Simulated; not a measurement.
## A ladder of methods for BH2ClO (SMILES OBCl)

BH2ClO: 5 atoms, total charge 0, spin state singlet. SMILES: `OBCl`. Geometry: relaxed at PBE0-D4/def2-TZVP. This is one conformer, not always the lowest.

Each level gives the vertical energy of the triplet above the singlet (eV). The values are calculated.

| level | kind | program | value (eV) | less FCI/STO-3G | CPU time (all runs) |
| --- | --- | --- | --- | --- | --- |
| HF/STO-3G | Hartree–Fock | unnamed code | 6.93 | -0.94 | 0.32 s |
| SVWN5/STO-3G | LDA | unnamed code | 7.36 | -0.51 | 3.3 s |
| r2SCAN/STO-3G | meta-GGA | unnamed code | 7.28 | -0.59 | 15 s |
| wB97M-V/STO-3G | range-separated hybrid | unnamed code | 7.96 | +0.09 | 70 s |
| wB97X/STO-3G | range-separated hybrid | unnamed code | 7.81 | -0.06 | 31 s |
| B2PLYP/STO-3G | double hybrid | unnamed code | 7.76 | -0.11 | 4.8 s |
| MP2/STO-3G | perturbation theory | unnamed code | 7.91 | +0.04 | 0.4 s |
| BCCD(T)/STO-3G | coupled cluster or CI | unnamed code | 7.87 | 0.00 | 0.77 s |
| FCI/STO-3G | exact in the basis | unnamed code | 7.87 | 0.00 | 49 s |

FCI/STO-3G is exact within its basis and frozen core, so for wave-function methods in that basis the difference is their error; functionals converge differently with the basis, so for them it is only a difference. The values span 6.93 to 7.96 eV. A triplet this far above the singlet is often a Rydberg-like or dissociative state; sets without diffuse functions put Rydberg states too high. All rows use very small basis sets, so even the best lies far from the true value. CPU times are rough (shared hosts): they show what a rung costs within a factor of a few.

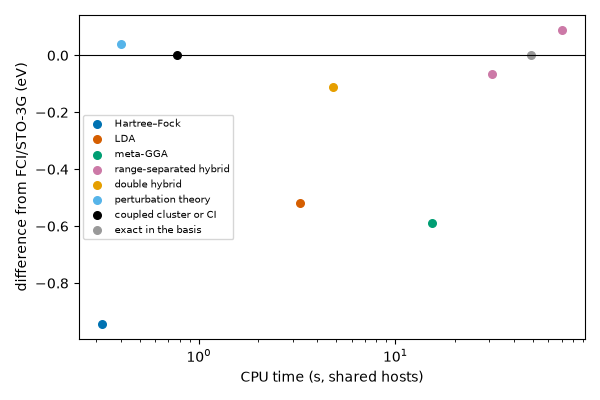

Difference from FCI/STO-3G against processor time, one point a level.

Hardware used for the timed runs behind this: one thread of Arm Neoverse V1. The machines were shared with other jobs. The program was a development build.
